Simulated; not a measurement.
## Run report: C, single-point calculation

The run: single-point calculation of C (slab, 2 atoms in the cell). Method and program: DFT, PBEsol, plane waves, PAW, no spin polarisation.

Figures and captions count atoms from 1; the log counts them from 0 in places.

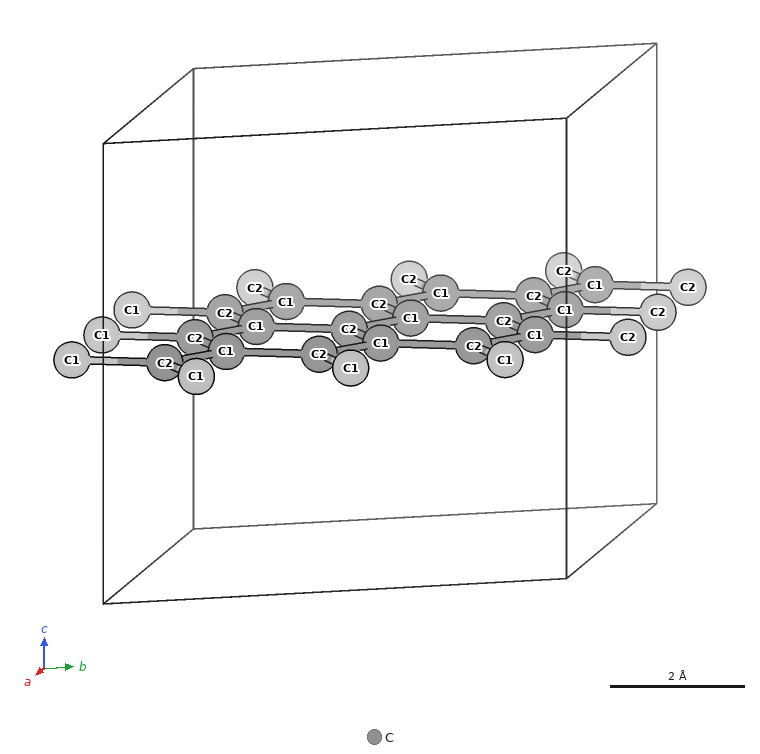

*The input geometry (ball-and-stick view of the 3 × 3 repeat of the cell, with the vacuum cut short, seen slightly off an axis; neighbours outside the cell are drawn fainter; atoms are numbered from 1 in the order of the input). An atom can appear more than once, as a periodic image.*

Near neighbours in the periodic cell (some may lie outside the picture): C has 3 C at 1.42 Å.

The input
```yaml
crystal:
  lattice:
    - [2.4588430831, 0.0, 0.0]
    - [-1.2294215416, 2.1294205739, 0.0]
    - [0.0, 0.0, 23.8]
  atoms:
    - { symbol: C, position: [0.3333333333, 0.6666666667, 0.3781512605] }
    - { symbol: C, position: [0.6666666667, 0.3333333333, 0.3781512605] }
  periodic: [true, true, false]
basis:
  ecutwfc: 420
kpoints:
  mp_grid: { grid: [6, 6, 1] }
hamiltonian:
  xc: pbesol
scf:
  occupations: { method: gaussian, width: 0.1 }
output:
  forces: true
  eigenvalues: true
  stress: true
```

Machine: 4 threads of Arm Neoverse V2, 24 GiB of memory available, shared host.

Command:
```bash
dft run input.yaml --threads 4 --pin off --max-ram 11264MiB --backend cpu --events-out ev --progress --plain --runs-dir out
```

The program's output
```
Engine: dft, aarch64-unknown-linux-gnu
Pseudopotentials: kind: paw
Pseudopotential: C, paw, valence charge 4, recommended cutoff 420 eV (normal), C.paw
Functional definition: PBEsol
  exchange = pbesol_x
  correlation = pbesol_c
Crystal: 2 atoms, lattice volume = 124.615 Å³
Basis set: ecut = 420 eV, 2353 PW (Γ), exchange–correlation on 36×36×320 points (8 copies of the dense FFT grid, shifted against one another)
Bands: 8, of which v1, the nominal top of the filled ones, is band 4 counted from 1 (3 counted from 0)
Symmetry: 24 space group operations
Space group: P6/mmm (ITA 191), of the structure as read, at distance tolerance 5.0e-5 Å
k-points: 7 of 36
Non-local potential: C, projectors of the file, l = 0: 2, l = 1: 2, l = 2: 1
PAW form: soft (Blöchl's): semilocal exchange-correlation on the pseudo side does not see the compensation charge
PAW frozen core: C, regenerated for the run's functional, and the local potential with it (the file was generated under x = pbe(κ = 0.804, μ = 0.2195149727645171), c = pbe(β = 0.06672455060314922))
PAW one-centre angular grid: C, 110 points (default); XC on 64 Gauss nodes
Initial density: superposition of atomic densities (neutral atoms: chi_scale 0, normalization atom), corrected by the library's trained network
Initial wavefunctions: pseudopotential atomic-orbital guess
Functional: x = pbesol(κ = 0.804, μ = 0.12345679012345678), c = pbesol(β = 0.046)
SCF iter   1: F=—  HF=-493.321649 eV  |F-HF|=—  |Δ(HF+E_count)|=         —  Δρ=1.60e-3  dr2=1.67e-3  ethr=1.77e-3  ⟨swp⟩=7.6  Hψ=524  notcnv=0
preconditioner: auto → LDOS  [metal: Δε(μ)=0.000 eV  Ē_g=16.269 eV  σ=0.100 eV  W_gap=0.00  n_scr=12 (ndim 8)  ℏωp=9.4 eV  f_vac=0.813  D(μ)=1.25/eV (n_scr^D=10)  β→1.0]
SCF iter   2: F=—  HF=-493.323031 eV  |F-HF|=—  |Δ(HF+E_count)|=   1.38e-3  Δρ=3.08e-4  dr2=3.63e-5  ethr=2.08e-5  ⟨swp⟩=3.3  Hψ=183  notcnv=0
SCF iter   3: F=—  HF=-493.323145 eV  |F-HF|=—  |Δ(HF+E_count)|=   1.14e-4  Δρ=7.74e-5  dr2=2.34e-6  ethr=4.54e-7  ⟨swp⟩=2.7  Hψ=113  notcnv=0
iter 4 did not close the SCF: its close was put off for the readings that it lacked (scf_convergence_deferred on its scf_iter line)
SCF iter   4: F=-493.323157 eV  HF=-493.323157 eV  |F-HF|=3.60e-7  |Δ(HF+E_count)|=   1.20e-5  Δρ=7.35e-6  dr2=3.05e-8  ethr=2.92e-8  ⟨swp⟩=2.7  Hψ=102  notcnv=0
iter 5 did not close the SCF: its close was put off for the readings that it lacked (scf_convergence_deferred on its scf_iter line)
SCF iter   5: F=-493.323157 eV  HF=-493.323157 eV  |F-HF|=4.49e-8  |Δ(HF+E_count)|=   3.17e-7  Δρ=1.16e-6  dr2=1.99e-9  ethr=3.81e-10  ⟨swp⟩=3.1  Hψ=102  notcnv=0
SCF iter   6: F=-493.323157 eV  HF=-493.323157 eV  |F-HF|=1.13e-8  |Δ(HF+E_count)|=   3.39e-8  Δρ=2.19e-7  dr2=5.12e-11  ethr=2.49e-11  ⟨swp⟩=6.6  Hψ=370  notcnv=0
SCF 1 converged in 6 iterations: F = -493.323157 eV  dr2 = 5.12e-11
  greatest PAW one-centre occupation: 0.672 electrons in one spin orbital (limit 2), on the C atom at site 1 (counted from 0), in its partial waves of l = 0
SCF converged after 6 iterations
Free energy (F): -493.323157 eV
Harris-Foulkes:  -493.323157 eV  (|F-HF|=1.13e-8)
Internal energy: -493.316888 eV  (E = F + TS)
E sigma→0 (E₀):  -493.320023 eV
Entropy (-TS):   -0.006269 eV (-3.134 meV/atom)
Fermi energy:    -4.306242 eV
--- Per-component energies (eV) ---
  E_band       = -107.679788
  E_kinetic    = 181.721064
  E_local      = -6177.065798  (includes V_loc(G=0)·N_el)
  E_nonlocal   = 54.840992
  E_hartree    = 2982.478541
  E_xc         = -95.135169
  E_vxc        = -118.216607  (∫ρ·V_xc dr)
  E_paw        = -190.972534  (= ΣΔE_a)
  E_vpaw       = -13.916828  (= ΣTr[D̂ρ^β])
  E_aug_tail   = 0.000016  (compensation charges beyond the density's cutoff)
  E_ewald      = 2750.773799
  E_core_change = 0.042201  (= ΣΔE_core)
  E_smearing   = -0.006269  (= −TS)
  E_closure    = -0.000000  (closes the sum)
  Σ components = -493.323157   (vs F -493.323157, Δ=0.00e0)
--- Forces (eV/Å), atoms counted from 1 ---
  atom   1  C     -0.00000000    -0.00000000     0.00000000
  atom   2  C      0.00000000     0.00000000     0.00000000
  max |Σ_I F_I| component: 3.70e-17 eV/Å
--- 2D stress c σ (N/m, compression-positive) ---
        0.192522      -0.000000       0.000000
       -0.000000       0.192522       0.000000
        0.000000       0.000000       0.000000
  P = ½ c Tr σ = 0.1925 N/m
--- Band table (eV; the first three rows and the last of 7) ---
  k-point 0: bands = ["-23.8588", "-12.0154", "-7.3099", "-7.3099", "-0.9289 (-0.9292°)", "-0.1543 (-0.1738°)", "0.4920", "0.7684"]
  k-point 1: bands = ["-23.2013", "-11.2286", "-9.6090", "-8.4605", "-0.0350 (-0.0353°)", "0.7539 (0.7361°)", "1.4078", "1.6803"]
  k-point 2: bands = ["-21.2602", "-13.9365", "-10.0977", "-8.9864", "0.6316", "2.6244 (2.6243°)", "3.4582", "3.4874"]
  k-point 6: bands = ["-16.8697", "-16.8697", "-14.9790", "-4.3062", "-4.3062", "6.2091", "8.6825", "8.6825"]
  ° read free of the cell's end (the report's vacuum.weakly_bound_levels)
```

Key numbers

| quantity | value |
| --- | --- |
| outcome | converged |
| electrons treated | 8 |
| free energy | −493.3232 eV |
| Fermi energy | −4.306 eV |
| gap on the k-point mesh | none (metallic) |
| largest force (length of the vector) | under 0.001 eV/Å |
| peak memory | 0.3 GiB |

Settings chosen away from the usual ones: kpoints.mp_grid.grid set to [6, 6, 1] (from [18, 18, 1]). These settings are looser than, or depart from, a standard set-up, so the numbers are not reference values for this system.
